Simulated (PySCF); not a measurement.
# C3H9BO2Si2: what the fields show

Input

```
{"job": {"kind": "uv", "xc": "PBE0", "basis": "def2-SVPD", "nstates": 8, "ntriplets": 3}, "charge": 0, "multiplicity": 1}
B     -0.950372    -0.884221    -2.257860
Si    -0.223485    -0.486232    -0.507717
O      1.332066    -0.000649    -0.567716
Si     2.754833     0.659171    -0.132554
C     -0.536514    -1.550113     1.091538
O     -1.347925    -0.530688     1.696380
C     -1.272223     0.486105     0.775124
C     -1.834003     1.677328     0.924338
H     -1.916362    -1.527003    -2.387410
H     -0.465254    -0.437140    -3.220579
H      2.605060     1.334149     1.153422
H      3.690896    -0.462121    -0.060057
H      3.073122     1.591287    -1.212287
H     -1.120139    -2.468439     1.000999
H      0.330014    -1.750940     1.726197
H     -2.386094     1.938919     1.811782
H     -1.740616     2.422620     0.156489
```

Run with:

```sh
OMP_NUM_THREADS=1 python probes_run.py task.json out
```

Geometry: GFN2-xTB.

All numbers below come from PBE0/def2-SVPD, SCF density, gas phase in PySCF.

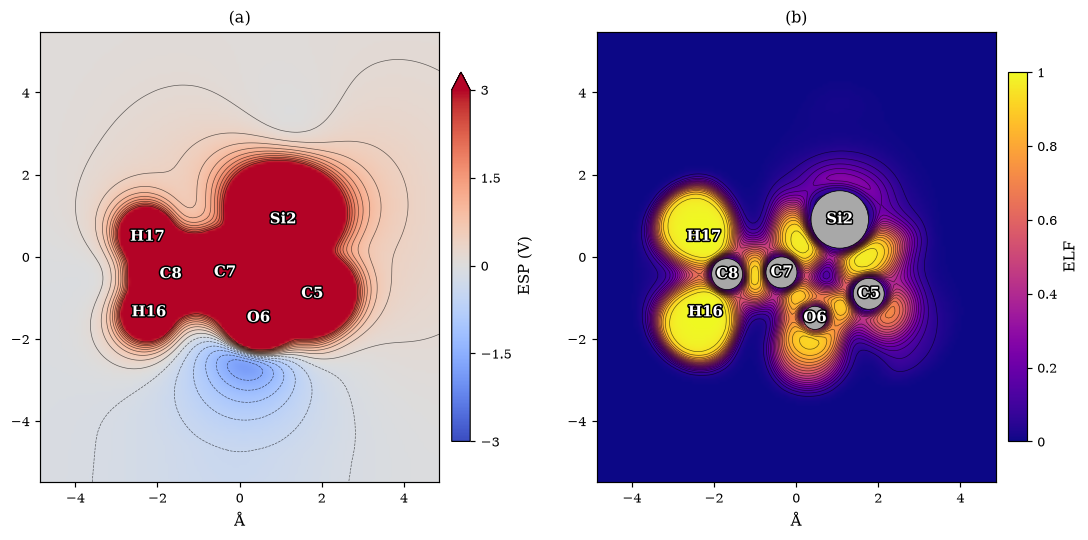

Figure 1. (a) molecular electrostatic potential; (b) electron localisation function on the plane of atoms C5, O6 and C7. Grey discs cover the atomic cores in the ELF map.

What does the map show?

- The plane passes through Si, C, O and H nuclei.
- C–C (1.33 Å): the ELF peaks at about 0.95 between the atoms: a multiple bond.
- C–O (1.37 Å): the ELF peaks at about 0.90 between the atoms, as expected for a polar covalent bond.
- C–Si (1.92 Å): the ELF peaks at about 0.95 between the atoms, as expected for a shared electron pair.
- C–H (1.07 Å): the ELF climbs to about 1 towards the hydrogen, as it does in any bond to H: an ordinary covalent bond to hydrogen.
- C–O (1.44 Å): the ELF peaks at about 0.90 between the atoms; a shared but strongly polarised pair.
- The ELF also peaks beside O6, away from the bonds: lone-pair regions.
- In this plane, outside the dense part of the molecule, the potential is most negative (−1.8 V) near O6.

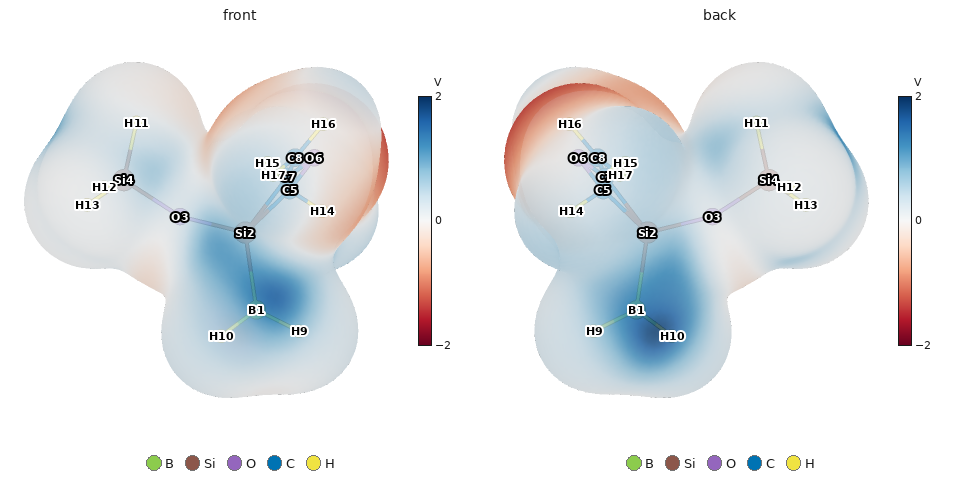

Figure 2. The electrostatic potential painted on the density surface at 0.001 e/bohr³, seen from the front and from behind; red is negative and blue positive.

Where is the surface potential most negative and most positive?

The most negative region (about −1.3 V, or −30 kcal/mol for a unit charge) lies over O6, the most positive (about +1.7 V, or +39 kcal/mol for a unit charge) over B1. O6 is a likely acceptor of a hydrogen bond.

How polar is the molecule by this calculation?

Its dipole moment is 2.01 D.

Time and hardware: the TDDFT PBE0/def2-SVPD run behind this (17 atoms in its input) needed 2.5 min of wall time on one thread of Intel Xeon at 2.5 GHz, with a peak memory of 0.96 GiB. The host was shared with other jobs, which can slow a run.
